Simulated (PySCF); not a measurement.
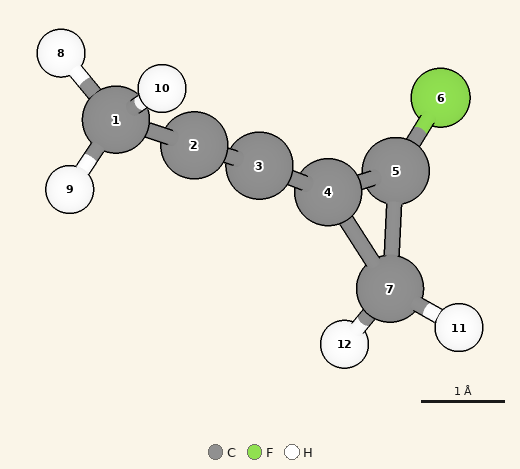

The input geometry (ball-and-stick view, seen at a tilt; atoms are numbered from 1 in the order of the input). Bond lengths as drawn: C–C 1.22 to 1.56 Å, C–F 1.33 Å and C–H 1.05 to 1.10 Å.

**Run report: C$_{6}$H$_{5}$F, geometry relaxation**

C$_{6}$H$_{5}$F, computed with PBE0-D3(BJ)/def2-SVP geometry optimisation, gas phase (PySCF 2.14.0).

Log:
```
step   0  E = -330.70864460  max force = 0.098543
step   1  E = -330.71670668  max force = 0.011109
step   2  E = -330.71748633  max force = 0.002272
step   3  E = -330.71757640  max force = 0.001326
step   4  E = -330.71759883  max force = 0.001507
step   5  E = -330.71761386  max force = 0.000482
step   6  E = -330.71761678  max force = 0.000551
step   7  E = -330.71761128  max force = 0.001397
step   8  E = -330.71761393  max force = 0.001312
step   9  E = -330.71761899  max force = 0.000914
step  10  E = -330.71762784  max force = 0.000653
step  11  E = -330.71763376  max force = 0.000418
optimisation converged
```

Trajectory as extended XYZ (Å, eV, eV/Å), 12 frames, from step=0 to step=11:
```
12
Properties=species:S:1:pos:R:3:forces:R:3 step=0 energy=-8999.04059
C     2.7677    0.4962   -0.6107   -1.6413   1.6763   0.3154
C     1.3567    0.3165   -0.2706    0.3719   0.0136   0.0182
C     0.1812    0.1793    0.0193    3.3750   0.3610  -0.8154
C    -1.0855   -0.0264    0.3503   -5.0673   0.3262   1.3390
C    -2.2962    0.3422    0.7620    1.0049  -0.1191  -0.1520
F    -3.1019    1.3033    1.2142    0.7841  -0.9207  -0.4602
C    -2.2212   -1.0899    0.4269   -0.1687   0.8820   0.3051
H     3.2300    1.2113    0.0885    0.0913  -0.0964   0.0180
H     3.2778   -0.4238   -0.5760    0.9989  -1.5159  -0.0512
H     2.8192    0.9453   -1.6057    0.2691  -0.0310  -0.3346
H    -2.6928   -1.4486   -0.4834   -0.1114  -0.2109  -0.5581
H    -2.1952   -1.8336    1.2204    0.0936  -0.3650   0.3759
12
Properties=species:S:1:pos:R:3:forces:R:3 step=1 energy=-8999.25997
C     2.7567    0.5258   -0.6215   -0.0276  -0.0963   0.0740
C     1.3579    0.4009   -0.2562    0.1338   0.0117  -0.0319
C     0.1850    0.3027    0.0468   -0.5713  -0.0126   0.2564
C    -1.1541    0.0747    0.3959    0.2039  -0.0950  -0.2198
C    -2.3749    0.2995    0.7879    0.2571  -0.2396  -0.0411
F    -3.2758    1.1253    1.2396    0.0727   0.1607  -0.0159
C    -2.1766   -1.1003    0.4207   -0.2270   0.1352   0.1296
H     3.2772    1.2131    0.0618    0.0491  -0.0060   0.0510
H     3.2701   -0.4548   -0.5851   -0.0952   0.2042  -0.0431
H     2.8536    0.9404   -1.6352    0.0563  -0.0464  -0.0924
H    -2.5905   -1.4842   -0.5248    0.0753   0.0010  -0.0869
H    -2.0888   -1.8703    1.2037    0.0728  -0.0170   0.0201
12
Properties=species:S:1:pos:R:3:forces:R:3 step=2 energy=-8999.28118
C     2.7567    0.5444   -0.6169   -0.0265   0.0279   0.0213
C     1.3608    0.3781   -0.2582    0.0150   0.0483  -0.0156
C     0.1882    0.2528    0.0410   -0.0941  -0.0796   0.0963
C    -1.1432    0.0191    0.3830    0.1168  -0.0307  -0.0925
C    -2.3464    0.2966    0.7801   -0.0433   0.0435   0.0544
F    -3.1941    1.1832    1.2215   -0.0027   0.0571  -0.0167
C    -2.2180   -1.1111    0.4306    0.0046  -0.0433  -0.0329
H     3.2634    1.2337    0.0772    0.0023  -0.0127   0.0032
H     3.2895   -0.4194   -0.5894    0.0007   0.0191  -0.0119
H     2.8561    0.9617   -1.6317    0.0100  -0.0191  -0.0061
H    -2.6219   -1.4881   -0.5234   -0.0194  -0.0091   0.0156
H    -2.1514   -1.8783    1.2198    0.0365  -0.0013  -0.0150
12
Properties=species:S:1:pos:R:3:forces:R:3 step=3 energy=-8999.28363
C     2.7573    0.5587   -0.6098   -0.0075   0.0161   0.0001
C     1.3637    0.3688   -0.2556   -0.0154   0.0491  -0.0062
C     0.1919    0.2260    0.0401    0.0622  -0.0682   0.0226
C    -1.1385   -0.0068    0.3743   -0.0489  -0.0060  -0.0641
C    -2.3366    0.2932    0.7712   -0.0345   0.0405   0.0651
F    -3.1638    1.2024    1.2081   -0.0075   0.0017  -0.0161
C    -2.2316   -1.1194    0.4277    0.0332  -0.0221  -0.0040
H     3.2542    1.2495    0.0898   -0.0045  -0.0001  -0.0021
H     3.3040   -0.3962   -0.5877    0.0168  -0.0193   0.0011
H     2.8554    0.9789   -1.6237   -0.0031   0.0019   0.0072
H    -2.6514   -1.4973   -0.5192    0.0099   0.0059  -0.0050
H    -2.1650   -1.8848    1.2184   -0.0007   0.0006   0.0015
12
Properties=species:S:1:pos:R:3:forces:R:3 step=4 energy=-8999.28425
C     2.7568    0.5670   -0.6048    0.0042  -0.0068  -0.0030
C     1.3643    0.3673   -0.2521   -0.0161   0.0360  -0.0031
C     0.1933    0.2148    0.0423    0.0596  -0.0426   0.0100
C    -1.1386   -0.0160    0.3717   -0.0775   0.0195  -0.0195
C    -2.3366    0.2892    0.7677    0.0155   0.0089   0.0288
F    -3.1617    1.2029    1.1997   -0.0019  -0.0160  -0.0151
C    -2.2331   -1.1251    0.4248    0.0293   0.0005  -0.0106
H     3.2489    1.2590    0.0968   -0.0028   0.0056   0.0000
H     3.3106   -0.3843   -0.5854    0.0056  -0.0082   0.0039
H     2.8528    0.9898   -1.6177   -0.0036   0.0077   0.0052
H    -2.6482   -1.5012   -0.5247   -0.0054  -0.0047   0.0035
H    -2.1689   -1.8906    1.2154   -0.0070   0.0001  -0.0001
12
Properties=species:S:1:pos:R:3:forces:R:3 step=5 energy=-8999.28465
C     2.7566    0.5825   -0.5952    0.0126  -0.0218  -0.0017
C     1.3651    0.3702   -0.2456   -0.0079   0.0115   0.0003
C     0.1956    0.2030    0.0458    0.0175  -0.0027   0.0003
C    -1.1393   -0.0272    0.3670   -0.0178   0.0187  -0.0060
C    -2.3379    0.2791    0.7604    0.0164  -0.0248  -0.0042
F    -3.1650    1.1937    1.1862   -0.0007  -0.0167  -0.0062
C    -2.2316   -1.1360    0.4166    0.0016   0.0154   0.0080
H     3.2417    1.2758    0.1096   -0.0006   0.0068   0.0018
H     3.3192   -0.3646   -0.5792   -0.0085   0.0096   0.0044
H     2.8499    1.0104   -1.6062   -0.0013   0.0083   0.0023
H    -2.6440   -1.5131   -0.5337   -0.0048  -0.0013  -0.0003
H    -2.1703   -1.9010    1.2079   -0.0064  -0.0029   0.0013
12
Properties=species:S:1:pos:R:3:forces:R:3 step=6 energy=-8999.28473
C     2.7562    0.6007   -0.5842    0.0092  -0.0132   0.0018
C     1.3651    0.3785   -0.2390    0.0047  -0.0094   0.0015
C     0.1969    0.1972    0.0487   -0.0276   0.0226  -0.0050
C    -1.1399   -0.0374    0.3618    0.0266   0.0142   0.0081
C    -2.3407    0.2644    0.7519    0.0198  -0.0283  -0.0218
F    -3.1740    1.1753    1.1723   -0.0015  -0.0079   0.0033
C    -2.2274   -1.1499    0.4072   -0.0212   0.0108   0.0093
H     3.2347    1.2951    0.1241    0.0007   0.0042   0.0031
H     3.3249   -0.3428   -0.5700   -0.0103   0.0136   0.0027
H     2.8487    1.0337   -1.5931    0.0011   0.0046  -0.0001
H    -2.6365   -1.5268   -0.5446   -0.0002  -0.0076  -0.0006
H    -2.1682   -1.9150    1.1987   -0.0013  -0.0036  -0.0022
12
Properties=species:S:1:pos:R:3:forces:R:3 step=7 energy=-8999.28458
C     2.7542    0.6366   -0.5628   -0.0025   0.0092   0.0071
C     1.3634    0.3980   -0.2277    0.0175  -0.0384   0.0038
C     0.1971    0.1935    0.0519   -0.0669   0.0524  -0.0163
C    -1.1410   -0.0546    0.3513    0.0718  -0.0038   0.0255
C    -2.3468    0.2340    0.7355    0.0046  -0.0249  -0.0457
F    -3.1935    1.1350    1.1490   -0.0017   0.0081   0.0161
C    -2.2175   -1.1779    0.3883   -0.0347  -0.0057   0.0150
H     3.2210    1.3318    0.1528    0.0011  -0.0007   0.0040
H     3.3319   -0.3012   -0.5511   -0.0059   0.0116  -0.0002
H     2.8480    1.0786   -1.5676    0.0032  -0.0016  -0.0021
H    -2.6182   -1.5579   -0.5658    0.0048  -0.0018  -0.0035
H    -2.1587   -1.9431    1.1798    0.0087  -0.0045  -0.0035
12
Properties=species:S:1:pos:R:3:forces:R:3 step=8 energy=-8999.28466
C     2.7519    0.6620   -0.5482   -0.0105   0.0241   0.0082
C     1.3606    0.4134   -0.2217    0.0202  -0.0461   0.0050
C     0.1951    0.1967    0.0518   -0.0645   0.0536  -0.0205
C    -1.1417   -0.0648    0.3441    0.0675  -0.0151   0.0291
C    -2.3515    0.2112    0.7243   -0.0085  -0.0071  -0.0397
F    -3.2085    1.1034    1.1358    0.0001   0.0147   0.0187
C    -2.2089   -1.1983    0.3759   -0.0281  -0.0163   0.0072
H     3.2104    1.3572    0.1727    0.0003  -0.0033   0.0035
H     3.3342   -0.2726   -0.5367    0.0010   0.0053  -0.0018
H     2.8485    1.1089   -1.5506    0.0032  -0.0042  -0.0021
H    -2.6037   -1.5798   -0.5802    0.0083  -0.0036  -0.0030
H    -2.1468   -1.9644    1.1663    0.0111  -0.0021  -0.0045
12
Properties=species:S:1:pos:R:3:forces:R:3 step=9 energy=-8999.28479
C     2.7516    0.6622   -0.5481   -0.0085   0.0232   0.0075
C     1.3606    0.4123   -0.2220    0.0139  -0.0388   0.0049
C     0.1947    0.1969    0.0511   -0.0349   0.0470  -0.0257
C    -1.1413   -0.0655    0.3437    0.0408  -0.0182   0.0322
C    -2.3509    0.2111    0.7241   -0.0160   0.0009  -0.0345
F    -3.2066    1.1047    1.1359    0.0029   0.0048   0.0154
C    -2.2094   -1.1986    0.3760   -0.0222  -0.0112   0.0060
H     3.2095    1.3573    0.1733   -0.0001  -0.0027   0.0025
H     3.3348   -0.2718   -0.5367    0.0031   0.0019  -0.0012
H     2.8485    1.1092   -1.5504    0.0020  -0.0030  -0.0010
H    -2.6047   -1.5803   -0.5798    0.0086  -0.0024  -0.0025
H    -2.1471   -1.9647    1.1665    0.0105  -0.0014  -0.0037
12
Properties=species:S:1:pos:R:3:forces:R:3 step=10 energy=-8999.28504
C     2.7513    0.6616   -0.5481   -0.0030   0.0157   0.0058
C     1.3605    0.4097   -0.2232    0.0022  -0.0206   0.0048
C     0.1935    0.1988    0.0492    0.0011   0.0289  -0.0272
C    -1.1413   -0.0651    0.3432   -0.0015  -0.0175   0.0336
C    -2.3508    0.2114    0.7242   -0.0115   0.0086  -0.0286
F    -3.2050    1.1063    1.1369    0.0054  -0.0098   0.0100
C    -2.2098   -1.1987    0.3765   -0.0104  -0.0008   0.0040
H     3.2076    1.3567    0.1744   -0.0004  -0.0007   0.0014
H     3.3359   -0.2713   -0.5369    0.0040  -0.0014   0.0000
H     2.8487    1.1090   -1.5502    0.0001   0.0000  -0.0001
H    -2.6051   -1.5807   -0.5792    0.0067  -0.0016  -0.0019
H    -2.1457   -1.9648    1.1667    0.0072  -0.0007  -0.0016
12
Properties=species:S:1:pos:R:3:forces:R:3 step=11 energy=-8999.28520
C     2.7511    0.6602   -0.5484   -0.0009   0.0081   0.0041
C     1.3600    0.4075   -0.2252   -0.0002  -0.0025   0.0034
C     0.1919    0.2020    0.0464    0.0105   0.0095  -0.0183
C    -1.1420   -0.0633    0.3430   -0.0097  -0.0134   0.0215
C    -2.3515    0.2121    0.7246   -0.0082   0.0103  -0.0202
F    -3.2052    1.1067    1.1393    0.0013  -0.0114   0.0072
C    -2.2096   -1.1980    0.3772    0.0007  -0.0004   0.0018
H     3.2060    1.3550    0.1753   -0.0010  -0.0001   0.0001
H     3.3366   -0.2723   -0.5371    0.0020  -0.0007   0.0005
H     2.8497    1.1079   -1.5503   -0.0005   0.0011   0.0012
H    -2.6046   -1.5809   -0.5783    0.0036  -0.0004  -0.0012
H    -2.1426   -1.9642    1.1671    0.0027  -0.0001  -0.0001
```

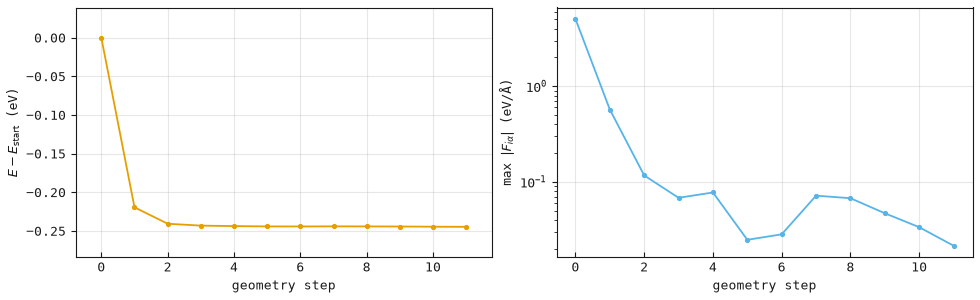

Progress of the relaxation, step by step (steps are counted from 0).

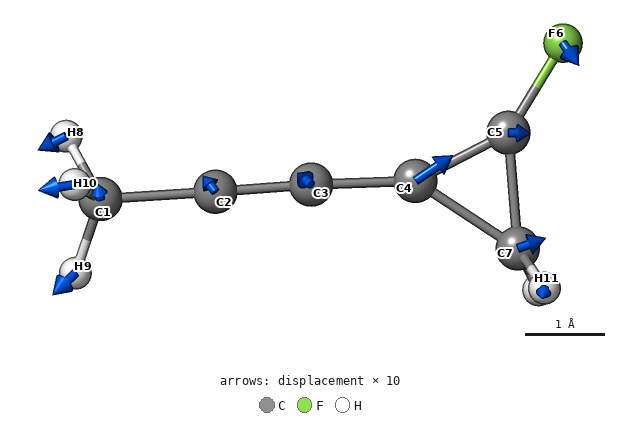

The starting structure with the displacements as blue arrows, magnified 10 times (ball-and-stick view, seen on its broad side). The two geometries are laid on each other by the best rigid fit. After 11 geometry steps the energy has fallen by 0.245 eV. The largest force component goes from 5.1 to 0.021 eV/Å. C4 moves most after the best rigid fit: 0.059 Å. Largest moves by element: C 0.059 Å, H 0.049 Å, F 0.039 Å. Among the contacts that change: C3–C4 1.325 → 1.392 Å, C1–H9 1.053 → 1.101 Å, C4–C5 1.331 → 1.298 Å, C5–F6 1.333 → 1.304 Å. Among the angles that change: H9–C1–H10 111.5° → 107.8°, C2–C1–H10 107.9° → 111.1°, H8–C1–H9 110.1° → 107.9°. (Atoms are counted from 1 in the order of the input.)

The run was set up as follows.

Input file:
```
{"job": {"xc": "PBE0", "basis": "def2-SVP", "d3": "d3bj", "grid": 1, "shake": 0.01, "kind": "geom"}, "charge": 0, "multiplicity": 1}
C      2.767720     0.496200    -0.610690
C      1.356710     0.316510    -0.270550
C      0.181150     0.179320     0.019280
C     -1.085530    -0.026410     0.350340
C     -2.296200     0.342180     0.761980
F     -3.101930     1.303300     1.214150
C     -2.221190    -1.089950     0.426910
H      3.229960     1.211350     0.088500
H      3.277840    -0.423810    -0.576030
H      2.819210     0.945250    -1.605720
H     -2.692830    -1.448620    -0.483440
H     -2.195230    -1.833590     1.220380
```

The first line tells a small driver script what to run in PySCF; the rest is the geometry in Å.

Launch command:
```bash
OMP_NUM_THREADS=1 python <driver script> task.json out
```

Key numbers:

| quantity | value |
| --- | --- |
| outcome | converged |
| total energy | −330.717634 hartree |
| dipole moment | 1.80 D |
| point group | C1 |
| hardware | 1 CPU thread, shared host |
| wall time | 67 s |
| peak memory | 0.49 GiB |

Hardware used: one thread of Arm Neoverse V1. The machine was shared with other jobs.
